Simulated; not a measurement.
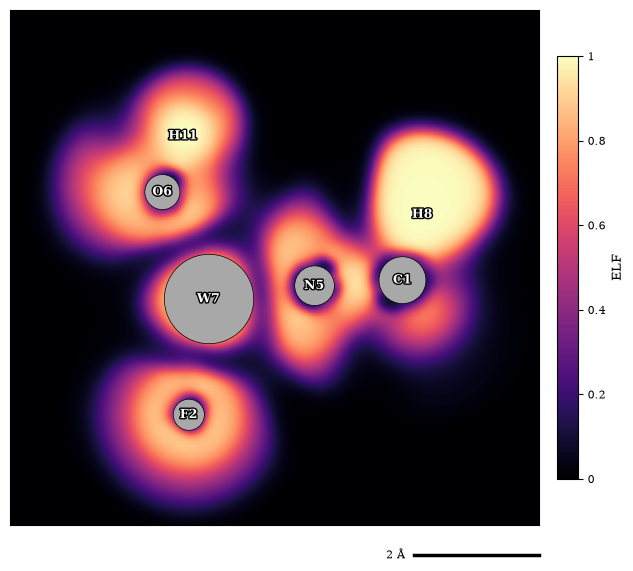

CH$_{4}$F$_{3}$NOW (SMILES C[N]=[W]([OH])([F])([F])[F]). Electron localisation function on the plane of atoms F2, W7 and N5. Grey discs cover the atomic cores.

Geometry: PBE0-D4/def2-SVP; core potentials replace the inner electrons of W.

Level of theory: isolated molecule in a Gaussian basis; Kohn-Sham density functional theory, functional PBE0.

The calculation's input:

```
crystal:
  periodic: [false, false, false]
  atoms:
    - symbol: C
      position_ang: [0.988215, -0.797187, 1.682922]
    - symbol: F
      position_ang: [0.587079, 2.454419, -0.704819]
    - symbol: F
      position_ang: [-1.677487, 1.526630, -0.115100]
    - symbol: F
      position_ang: [1.232705, 0.446212, -2.078433]
    - symbol: "N"
      position_ang: [0.458502, -0.153394, 0.540401]
    - symbol: O
      position_ang: [-1.216668, -0.475620, -1.766113]
    - symbol: W
      position_ang: [-0.129660, 0.712359, -0.808497]
    - symbol: H
      position_ang: [0.669427, -1.851775, 1.714007]
    - symbol: H
      position_ang: [0.637437, -0.298751, 2.601247]
    - symbol: H
      position_ang: [2.089763, -0.765657, 1.664792]
    - symbol: H
      position_ang: [-1.491910, -1.391294, -1.667451]
basis:
  gaussian: {orbitals: def2-SVPD}
hamiltonian: {xc: {name: PBE0}}
output: {forces: true, orbitals: {seedname: orbitals}}
```

Launched as:

```sh
dft run input.yaml --threads 2 --pin off --max-ram 6090MiB --events-out events.jsonl --progress --plain --runs-dir runs
```

### Read the bonding off the picture.

- The section cuts through C, F, N, O, W and H sites.
- C–N (1.41 Å): the ELF peaks at about 0.95 between the atoms (a covalent bond).
- W–N (1.71 Å): the ELF peaks at about 0.75 in the valence shell of N, 0.5 Å from its nucleus, and drops to about 0.30 between the two atoms.
- W–O (1.87 Å): the ELF peaks at about 0.85 in the valence shell of O, 0.5 Å from its nucleus, and drops to about 0.25 between the two atoms.
- W–F (1.89 Å): the ELF peaks at about 0.85 in the valence shell of F, 0.5 Å from its nucleus, and drops to about 0.20 between the two atoms.
- O–H (0.96 Å): the ELF climbs to about 1 towards the hydrogen, as it does in any bond to H: a covalent bond by its length.

Cost: the run behind this (11 atoms in its input) took 10 s of wall time on 2 threads of Arm Neoverse V2. The host was shared, so the time is rough. The program was a development build.
